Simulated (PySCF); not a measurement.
C$_{3}$H$_{12}$O$_{2}$Si$_{2}$: single-point calculation

- system: C$_{3}$H$_{12}$O$_{2}$Si$_{2}$, SMILES CO[Si@@H](C)[Si@H](C)O
- method: BHandHLYP/6-31+G* single-point energy, IEF-PCM acetonitrile (PySCF 2.14.0)

The geometry comes from this level: GFN2-xTB.

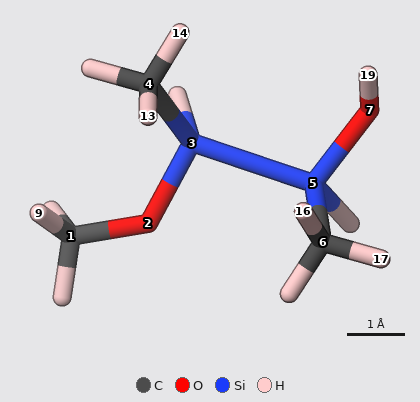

*The structure (stick view, seen at a tilt; atoms are numbered from 1 in the order of the input).*

### Key numbers

```csv
quantity,value
outcome,converged
total energy,−850.877981 hartree
HOMO,−8.48 eV
LUMO,0.40 eV
dipole moment,3.71 D
hardware,"1 CPU thread, shared host"
wall time,11 s
peak memory,0.73 GiB
```

### Input file
```
{"job": {"xc": "BHandHLYP", "basis": "6-31+G*", "solvent": "acetonitrile", "kind": "sp"}, "charge": 0, "multiplicity": 1}
C     -2.315317    -1.733386    -0.220412
O     -1.052787    -1.196365    -0.464666
Si    -0.643138     0.374074    -0.636654
C     -1.236093     1.406869     0.868790
Si     1.633830     0.186572    -0.861479
C      2.463146    -0.558580     0.691339
O      2.266380     1.666103    -1.174602
H     -3.002577    -1.493981    -1.035298
H     -2.730957    -1.342469     0.711312
H     -2.216334    -2.816740    -0.141528
H     -1.400889     0.954095    -1.770350
H     -2.321580     1.434211     0.939763
H     -0.863399     0.990403     1.802664
H     -0.894149     2.436473     0.813115
H      2.128885    -0.516681    -2.048356
H      2.238365     0.020299     1.585109
H      3.544993    -0.593212     0.590978
H      2.116514    -1.571489     0.868337
H      2.275302     2.363055    -0.525525
```

The first line tells a small driver script what to run in PySCF; the rest is the geometry in Å.

Launched with:
```bash
OMP_NUM_THREADS=1 python <driver script> task.json out
```

### Output
```
coarse grid: 16120 points
cycle   1  E = -850.7836016156  dE =  6.241e-01  |g| = 8.496e-01  |ddm| = 3.897e+00
cycle   2  E = -850.7523921762  dE =  3.121e-02  |g| = 9.681e-01  |ddm| = 1.580e+00
cycle   3  E = -850.9289720503  dE = -1.766e-01  |g| = 6.895e-02  |ddm| = 8.435e-01
cycle   4  E = -850.9298180316  dE = -8.460e-04  |g| = 3.252e-02  |ddm| = 9.579e-02
cycle   5  E = -850.9300976691  dE = -2.796e-04  |g| = 3.549e-03  |ddm| = 3.484e-02
cycle   6  E = -850.9301008761  dE = -3.207e-06  |g| = 1.016e-03  |ddm| = 6.186e-03
final grid: 144360 points
cycle   7  E = -850.8779781508  dE = -1.098e-05  |g| = 3.448e-03  |ddm| = 3.083e-02
cycle   8  E = -850.8779788268  dE = -6.760e-07  |g| = 3.286e-03  |ddm| = 6.496e-03
cycle   9  E = -850.8779811570  dE = -2.330e-06  |g| = 3.506e-04  |ddm| = 2.586e-03
cycle  10  E = -850.8779811822  dE = -2.516e-08  |g| = 1.233e-04  |ddm| = 4.389e-04
cycle  11  E = -850.8779811859  dE = -3.759e-09  |g| = 2.925e-05  |ddm| = 2.218e-04
cycle  12  E = -850.8779811862  dE = -2.556e-10  |g| = 4.727e-06  |ddm| = 5.240e-05
```

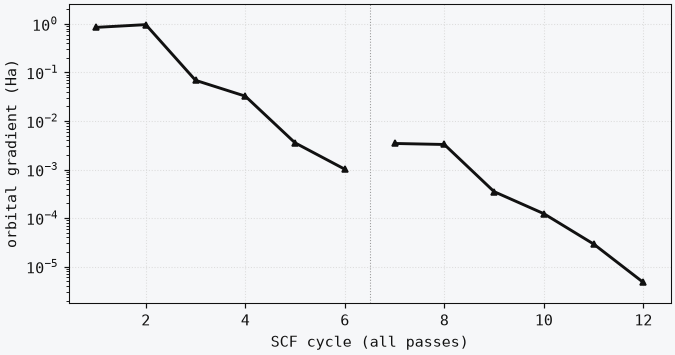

*Convergence of the self-consistent field: orbital gradient against the SCF cycle. The dotted line marks the change from a coarse to the final integration grid.*

The first 6 cycles use a coarse grid, the final grid takes over at cycle 7, and the field converges after 12 cycles in all.

```
converged SCF energy = -850.8779811862
```

Hardware used: one thread of Arm Neoverse V1. The machine was shared with other jobs.
